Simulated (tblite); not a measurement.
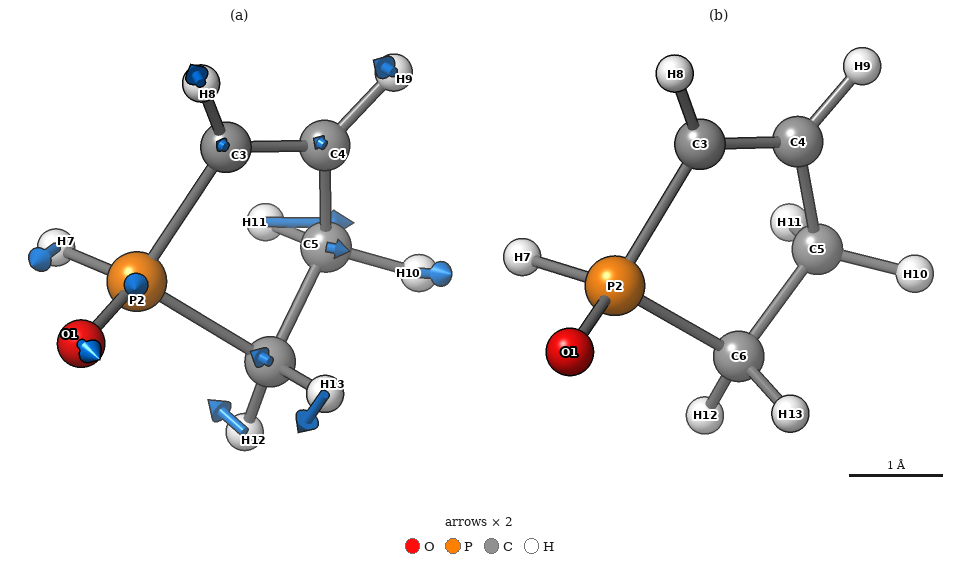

The structure of C4H7OP before (left) and after (right) a relaxation, at one scale. The blue arrows give the displacements, 2 times their true length.

The picture is a ball-and-stick view, seen at a tilt.

Computed with tblite, GFN2-xTB geometry optimisation, gas phase. 

What changed between the two?

Answer. The largest move after the best rigid fit is that of H11, 0.51 Å. Largest moves by element: H 0.51 Å, O 0.23 Å, P 0.19 Å, C 0.16 Å. Among the contacts that change: C4–C5 1.463 → 1.500 Å, C5–H11 1.116 → 1.094 Å, O1–P2 1.485 → 1.463 Å, C5–C6 1.515 → 1.530 Å. Bond angles that change, for instance: P2–C6–C5 94.6° → 105.6°, H12–C6–H13 115.7° → 108.1°, C5–C4–H9 125.2° → 118.4°. Groups turn about C5–C6 by about 25°. Over 51 geometry steps the energy falls by 40.9 kJ/mol.
